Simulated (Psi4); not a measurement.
**Run report: GeH₂Cl, single-point calculation (part 1 of 2)**

GeH₂Cl, multiplicity 2, computed with CCSD(T)/def2-SVP, UHF (Psi4 1.11).

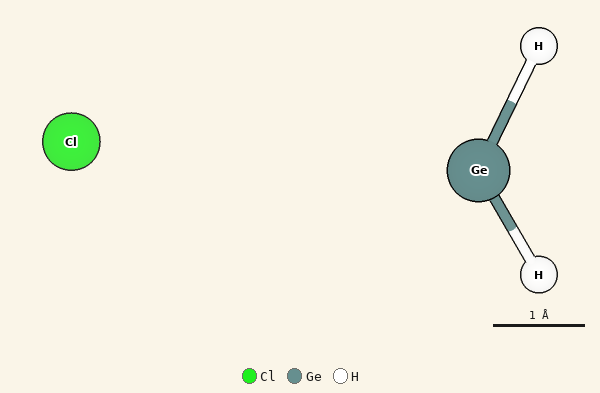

**Figure 1.** The structure (ball-and-stick view, seen at a tilt). Sticks mark near contacts. Bond lengths as drawn: Ge–H 1.55 Å.

**Input (calc.dat)**
```
memory 1600 mb

molecule geom {
  0 2
  Cl    -3.566396     1.212749     2.355603
  Ge     0.106700    -0.451100    -0.141600
  H      0.072700     0.259600    -1.514200
  H      1.383400    -0.113700     0.662300
  symmetry c1
}

set {
  basis           def2-SVP
  reference       uhf
  num_frozen_docc 14
  scf_type        pk
}

set reference uhf
set stability_analysis follow
set max_attempts 5
energy('scf')
set stability_analysis none
set guess read
set guess_mix false

E, wfn = energy('ccsd(t)', return_wfn=True)
print_variables()
```

Run as:
```bash
psi4 -i calc.dat -o calc.out -n 1
```

**Log**
```
Psi4 1.11 release

   => Loading Basis Set <=

    Name: DEF2-SVP
    Role: ORBITAL
    Keyword: BASIS

         ---------------------------------------------------------
                                   SCF
                              UHF Reference
                        1 Threads,   1525 MiB Core
         ---------------------------------------------------------

  ==> Geometry <==

    Molecular point group: c1
    Full point group: C1

    Geometry (in Angstrom), charge = 0, multiplicity = 2:

       Center              X                  Y                   Z               Mass
    ------------   -----------------  -----------------  -----------------  -----------------
         CL          -2.526251869372     1.129708713305     1.714996233572    34.968852682000
         GE           1.146844130628    -0.534140286695    -0.782206766428    73.921177761000
         H            1.112844130628     0.176559713305    -2.154806766428     1.007825032230
         H            2.423544130628    -0.196740286695     0.021693233572     1.007825032230

  Running in c1 symmetry.

  Rotational constants: A =      3.84894  B =      0.03106  C =      0.03093 [cm^-1]
  Rotational constants: A = 115388.33020  B =    931.08070  C =    927.20944 [MHz]
  Nuclear repulsion =   86.140154659137721

  Charge       = 0
  Multiplicity = 2
  Electrons    = 51
  Nalpha       = 26
  Nbeta        = 25

  ==> Algorithm <==

  SCF Algorithm Type is PK.
  DIIS enabled.
  MOM disabled.
  Fractional occupation disabled.
  Guess Type is SAD.
  Energy threshold   = 1.00e-06
  Density threshold  = 1.00e-06
  Integral threshold = 1.00e-12

  ==> Primary Basis <==

  Basis Set: DEF2-SVP
    Blend: DEF2-SVP
    Number of shells: 26
    Number of basis functions: 60
    Number of Cartesian functions: 64
    Spherical Harmonics?: true
    Max angular momentum: 2

  ==> Integral Setup <==

  Using in-core PK algorithm.
   Calculation information:
      Number of atoms:                   4
      Number of AO shells:              26
      Number of primitives:             58
      Number of atomic orbitals:        64
      Number of basis functions:        60

      Integral cutoff                 1.00e-12
      Number of threads:                 1

  Performing in-core PK
  Using 3350730 doubles for integral storage.
  We computed 40620 shell quartets total.
  Whereas there are 61776 unique shell quartets.

  ==> DiskJK: Disk-Based J/K Matrices <==

    J tasked:                  Yes
    K tasked:                  Yes
    wK tasked:                  No
    Memory [MiB]:             1144
    Schwarz Cutoff:          1E-12

  Minimum eigenvalue in the overlap matrix is 2.9907089179E-02.
  Reciprocal condition number of the overlap matrix is 8.6335468980E-03.
    Using symmetric orthogonalization.

  ==> Pre-Iterations <==

  SCF Guess: Superposition of Atomic Densities via on-the-fly atomic UHF (no occupation information).

   -------------------------
    Irrep   Nso     Nmo
   -------------------------
     A         60      60
   -------------------------
    Total      60      60
   -------------------------

  ==> Iterations <==

                        Total Energy        Delta E     RMS |[F,P]|

   @UHF iter SAD: -2530.77431822299923   -2.53077e+03   0.00000e+00
   @UHF iter   1: -2534.55412561510957   -3.77981e+00   3.34657e-02 DIIS/ADIIS
   @UHF iter   2: -2535.12822123138812   -5.74096e-01   2.57139e-02 DIIS/ADIIS
   @UHF iter   3: -2535.51496531884277   -3.86744e-01   2.32787e-03 DIIS/ADIIS
   @UHF iter   4: -2535.52116991706180   -6.20460e-03   2.18821e-04 DIIS/ADIIS
   @UHF iter   5: -2535.52159428331561   -4.24366e-04   5.84203e-05 DIIS
   @UHF iter   6: -2535.52164188814095   -4.76048e-05   3.03720e-05 DIIS
   @UHF iter   7: -2535.52166007432834   -1.81862e-05   3.00697e-05 DIIS
   @UHF iter   8: -2535.52165489302843    5.18130e-06   2.92409e-05 DIIS
   @UHF iter   9: -2535.52159943866263    5.54544e-05   1.45632e-05 DIIS
[... 25 lines of further cycles ...]
   @UHF iter  35: -2535.52183354910630   -4.19199e-06   5.99401e-05 DIIS
   @UHF iter  36: -2535.52183461030836   -1.06120e-06   5.75545e-05 DIIS
   @UHF iter  37: -2535.52183868800466   -4.07770e-06   9.19614e-06 DIIS
   @UHF iter  38: -2535.52183969165208   -1.00365e-06   1.80532e-05 DIIS
   @UHF iter  39: -2535.52183829952810    1.39212e-06   2.32897e-06 DIIS
   @UHF iter  40: -2535.52183800731837    2.92210e-07   2.13368e-06 DIIS
   @UHF iter  41: -2535.52183757018793    4.37130e-07   2.18399e-06 DIIS
   @UHF iter  42: -2535.52183979103575   -2.22085e-06   1.99235e-06 DIIS
   @UHF iter  43: -2535.52184409036545   -4.29933e-06   4.50869e-06 DIIS
   @UHF iter  44: -2535.52184507700667   -9.86641e-07   9.52154e-07 DIIS
  Energy and wave function converged.

    Negative totally symmetric eigenvalue detected: -0.039334
    Wavefunction unstable!
    Lowest UHF->UHF stability eigenvalues:
       A -0.039334

    Rotating orbitals by 0.5 * pi / 2 radians along unstable eigenvector.
    Running SCF again with the rotated orbitals.
   @UHF iter  45: -2535.39287003547361   -2.53539e+03   2.98312e-03 DIIS/ADIIS
   @UHF iter  46: -2535.47747299936782   -8.46030e-02   1.48902e-03 DIIS/ADIIS
   @UHF iter  47: -2535.50989325532146   -3.24203e-02   8.15450e-04 DIIS/ADIIS
   @UHF iter  48: -2535.52445698547399   -1.45637e-02   3.35810e-04 DIIS/ADIIS
   @UHF iter  49: -2535.52677465203260   -2.31767e-03   1.85959e-04 DIIS/ADIIS
   @UHF iter  50: -2535.52749209129115   -7.17439e-04   8.42319e-05 DIIS
   @UHF iter  51: -2535.52763805342511   -1.45962e-04   1.62217e-05 DIIS
   @UHF iter  52: -2535.52764134489735   -3.29147e-06   4.88965e-06 DIIS
   @UHF iter  53: -2535.52764165692588   -3.12029e-07   2.11150e-06 DIIS
   @UHF iter  54: -2535.52764173336618   -7.64403e-08   1.38016e-06 DIIS
   @UHF iter  55: -2535.52764177484914   -4.14830e-08   1.31532e-06 DIIS
   @UHF iter  56: -2535.52764180942495   -3.45758e-08   1.31114e-06 DIIS
   @UHF iter  57: -2535.52764192455197   -1.15127e-07   1.30124e-06 DIIS
   @UHF iter  58: -2535.52764317093079   -1.24638e-06   1.22170e-06 DIIS
   @UHF iter  59: -2535.52764395105351   -7.80123e-07   1.20045e-06 DIIS
   @UHF iter  60: -2535.52764420128597   -2.50232e-07   1.10570e-06 DIIS
   @UHF iter  61: -2535.52764766727159   -3.46599e-06   4.36381e-06 DIIS
   @UHF iter  62: -2535.52764876204401   -1.09477e-06   7.36505e-06 DIIS
   @UHF iter  63: -2535.52764873319029    2.88537e-08   6.76570e-06 DIIS
   @UHF iter  64: -2535.52764898353053   -2.50340e-07   7.76214e-06 DIIS
   @UHF iter  65: -2535.52764897015459    1.33759e-08   8.53268e-06 DIIS
   @UHF iter  66: -2535.52764908165500   -1.11500e-07   8.13818e-06 DIIS
   @UHF iter  67: -2535.52764911737904   -3.57240e-08   6.95676e-06 DIIS
   @UHF iter  68: -2535.52764926468899   -1.47310e-07   4.13096e-06 DIIS
   @UHF iter  69: -2535.52764931151432   -4.68253e-08   6.16441e-07 DIIS
    Wavefunction stable under totally symmetric rotations.
    Lowest totally symmetric eigenvalue: 0.000189
    Lowest UHF->UHF stability eigenvalues:
       A 0.000189

    Stability analysis over.

  ==> Post-Iterations <==

   @Spin Contamination Metric:   5.148177938E-01
   @S^2 Expected:                7.500000000E-01
   @S^2 Observed:                1.264817794E+00
   @S   Expected:                5.000000000E-01
   @S   Observed:                5.000000000E-01

    Orbital Energies [Eh]
    ---------------------

    Alpha Occupied:

       1A   -405.201817     2A   -104.835756     3A    -52.130190
       4A    -46.232192     5A    -46.229549     6A    -46.229183
       7A    -10.596495     8A     -8.089289     9A     -8.064038
      10A     -8.063996    11A     -7.186047    12A     -5.167421
      13A     -5.160124    14A     -5.157142    15A     -1.639095
      16A     -1.635530    17A     -1.634557    18A     -1.630746
      19A     -1.627213    20A     -1.120978    21A     -0.679858
      22A     -0.566393    23A     -0.493071    24A     -0.492640
      25A     -0.476144    26A     -0.327227

    Alpha Virtual:

      27A      0.026428    28A      0.181479    29A      0.183925
      30A      0.267456    31A      0.434393    32A      0.466720
      33A      0.525625    34A      0.545849    35A      0.551640
      36A      0.568489    37A      0.623416    38A      0.658425
      39A      0.658549    40A      0.890619    41A      0.946653
      42A      0.962478    43A      0.962684    44A      1.016377
      45A      1.016586    46A      1.052184    47A      1.099242
      48A      1.103661    49A      1.110841    50A      1.695529
      51A      1.796873    52A      1.828667    53A      1.965443
      54A      2.109208    55A      2.200437    56A      2.743264
      57A      2.747169    58A      2.758700    59A      2.926183
      60A      3.060595

    Beta Occupied:

       1A   -405.201803     2A   -104.824863     3A    -52.130175
       4A    -46.232192     5A    -46.229545     6A    -46.229170
       7A    -10.585601     8A     -8.058495     9A     -8.058487
      10A     -8.042041    11A     -7.186005    12A     -5.167410
      13A     -5.160113    14A     -5.157107    15A     -1.639095
      16A     -1.635520    17A     -1.634539    18A     -1.630738
      19A     -1.627194    20A     -1.000617    21A     -0.679801
      22A     -0.476111    23A     -0.468885    24A     -0.468790
      25A     -0.327098

    Beta Virtual:

      26A     -0.020136    27A      0.027308    28A      0.181557
      29A      0.183918    30A      0.267769    31A      0.434394
      32A      0.471590    33A      0.520675    34A      0.545707
      35A      0.551618    36A      0.569133    37A      0.648556
      38A      0.658648    39A      0.660351    40A      0.890676
      41A      1.025075    42A      1.025300    43A      1.058953
      44A      1.059164    45A      1.072482    46A      1.099635
      47A      1.114728    48A      1.121619    49A      1.161376
      50A      1.695580    51A      1.796877    52A      1.828679
      53A      1.965486    54A      2.109205    55A      2.200476
      56A      2.743362    57A      2.747160    58A      2.758773
      59A      2.926196    60A      3.060661

    Final Occupation by Irrep:
              A
    DOCC [    25 ]
    SOCC [     1 ]
    NA   [    26 ]
    NB   [    25 ]

  @UHF Final Energy: -2535.52764931151432

   => Energetics <=

    Nuclear Repulsion Energy =             86.1401546591377212
    One-Electron Energy =               -3702.8174484531064081
    Two-Electron Energy =                1081.1496444824545051
    Total Energy =                      -2535.5276493115143239

  UHF NO Occupations:
  HONO-2 :   24  A 1.9973185
  HONO-1 :   25  A 1.7027263
  HONO-0 :   26  A 1.0000000
  LUNO+0 :   27  A 0.2972737
  LUNO+1 :   28  A 0.0026815
  LUNO+2 :   29  A 0.0015130
  LUNO+3 :   30  A 0.0000550

Computation Completed

Properties will be evaluated at   0.000000,   0.000000,   0.000000 [a0]

Properties computed using the SCF density matrix

 Multipole Moments:

 ------------------------------------------------------------------------------------
     Multipole            Electronic (a.u.)      Nuclear  (a.u.)        Total (a.u.)
 ------------------------------------------------------------------------------------

 L = 1.  Multiply by 2.5417464519 to convert [e a0] to [Debye]
 Dipole X            :          5.2517739           -5.1228233            0.1289506
 Dipole Y            :         -3.8263912            3.9540221            0.1276309
 Dipole Z            :         -3.8185339            3.7628338           -0.0557001
 Magnitude           :                                                    0.1897904

 ------------------------------------------------------------------------------------

	total time  =          5 seconds =       0.08 minutes

   => Loading Basis Set <=

    Name: DEF2-SVP
    Role: ORBITAL
    Keyword: BASIS

         ---------------------------------------------------------
                                   SCF
                              UHF Reference
                        1 Threads,   1525 MiB Core
         ---------------------------------------------------------

  ==> Geometry <==

    Molecular point group: c1
    Full point group: C1

    Geometry (in Angstrom), charge = 0, multiplicity = 2:

       Center              X                  Y                   Z               Mass
    ------------   -----------------  -----------------  -----------------  -----------------
         CL          -2.526251869372     1.129708713305     1.714996233572    34.968852682000
         GE           1.146844130628    -0.534140286695    -0.782206766428    73.921177761000
         H            1.112844130628     0.176559713305    -2.154806766428     1.007825032230
         H            2.423544130628    -0.196740286695     0.021693233572     1.007825032230

  Running in c1 symmetry.

  Rotational constants: A =      3.84894  B =      0.03106  C =      0.03093 [cm^-1]
  Rotational constants: A = 115388.33020  B =    931.08070  C =    927.20944 [MHz]
  Nuclear repulsion =   86.140154659137721

  Charge       = 0
  Multiplicity = 2
  Electrons    = 51
  Nalpha       = 26
  Nbeta        = 25

  ==> Algorithm <==

  SCF Algorithm Type is PK.
  DIIS enabled.
  MOM disabled.
  Fractional occupation disabled.
  Guess Type is READ.
  Energy threshold   = 1.00e-08
  Density threshold  = 1.00e-08
  Integral threshold = 1.00e-12

  ==> Primary Basis <==

  Basis Set: DEF2-SVP
    Blend: DEF2-SVP
    Number of shells: 26
    Number of basis functions: 60
    Number of Cartesian functions: 64
    Spherical Harmonics?: true
    Max angular momentum: 2

   => Loading Basis Set <=

    Name: DEF2-SVP
    Role: ORBITAL
    Keyword: BASIS

  Reading orbitals from file scr/calc.geom.941233.180.npy, no projection.

  ==> Integral Setup <==

  Using in-core PK algorithm.
   Calculation information:
      Number of atoms:                   4
      Number of AO shells:              26
      Number of primitives:             58
      Number of atomic orbitals:        64
      Number of basis functions:        60

      Integral cutoff                 1.00e-12
      Number of threads:                 1

  Performing in-core PK
  Using 3350730 doubles for integral storage.
  We computed 40620 shell quartets total.
  Whereas there are 61776 unique shell quartets.

  ==> DiskJK: Disk-Based J/K Matrices <==

    J tasked:                  Yes
    K tasked:                  Yes
    wK tasked:                  No
    Memory [MiB]:             1144
    Schwarz Cutoff:          1E-12

  Minimum eigenvalue in the overlap matrix is 2.9907089179E-02.
  Reciprocal condition number of the overlap matrix is 8.6335468980E-03.
    Using symmetric orthogonalization.

  ==> Pre-Iterations <==

  SCF Guess: Orbitals guess was supplied from a previous computation.

   -------------------------------------------------------
    Irrep   Nso     Nmo     Nalpha   Nbeta   Ndocc  Nsocc
   -------------------------------------------------------
     A         60      60      26      25      25       1
   -------------------------------------------------------
    Total      60      60      26      25      25       1
   -------------------------------------------------------

  ==> Iterations <==

                        Total Energy        Delta E     RMS |[F,P]|

   @UHF iter   0: -2535.52764931567663   -2.53553e+03   2.45115e-07
   @UHF iter   1: -2535.52764931582078   -1.44155e-10   8.01733e-08 DIIS
   @UHF iter   2: -2535.52764931583852   -1.77351e-11   3.03382e-08 DIIS
   @UHF iter   3: -2535.52764931584579   -7.27596e-12   1.02922e-08 DIIS
   @UHF iter   4: -2535.52764931584579    0.00000e+00   8.24208e-09 DIIS
  Energy and wave function converged.

  ==> Post-Iterations <==

   @Spin Contamination Metric:   5.148295609E-01
   @S^2 Expected:                7.500000000E-01
   @S^2 Observed:                1.264829561E+00
   @S   Expected:                5.000000000E-01
   @S   Observed:                5.000000000E-01

    Orbital Energies [Eh]
    ---------------------

    Alpha Occupied:

       1A   -405.201817     2A   -104.835756     3A    -52.130189
       4A    -46.232191     5A    -46.229548     6A    -46.229182
       7A    -10.596495     8A     -8.089292     9A     -8.064035
      10A     -8.063996    11A     -7.186047    12A     -5.167421
      13A     -5.160124    14A     -5.157142    15A     -1.639094
      16A     -1.635530    17A     -1.634557    18A     -1.630746
      19A     -1.627213    20A     -1.120979    21A     -0.679858
      22A     -0.566400    23A     -0.493064    24A     -0.492640
      25A     -0.476144    26A     -0.327228

    Alpha Virtual:

      27A      0.026429    28A      0.181479    29A      0.183925
      30A      0.267456    31A      0.434393    32A      0.466720
      33A      0.525625    34A      0.545850    35A      0.551640
      36A      0.568489    37A      0.623416    38A      0.658425
      39A      0.658549    40A      0.890619    41A      0.946648
      42A      0.962472    43A      0.962684    44A      1.016382
      45A      1.016591    46A      1.052179    47A      1.099242
      48A      1.103661    49A      1.110846    50A      1.695529
      51A      1.796873    52A      1.828667    53A      1.965443
      54A      2.109208    55A      2.200437    56A      2.743264
      57A      2.747169    58A      2.758700    59A      2.926183
      60A      3.060595

    Beta Occupied:
```

Time and hardware: the Psi4 run behind this (4 atoms in its input) took 44 s (wall time) on one thread of Intel Xeon Platinum 8259CL (Skylake/Cascade Lake). The host was shared with other jobs.
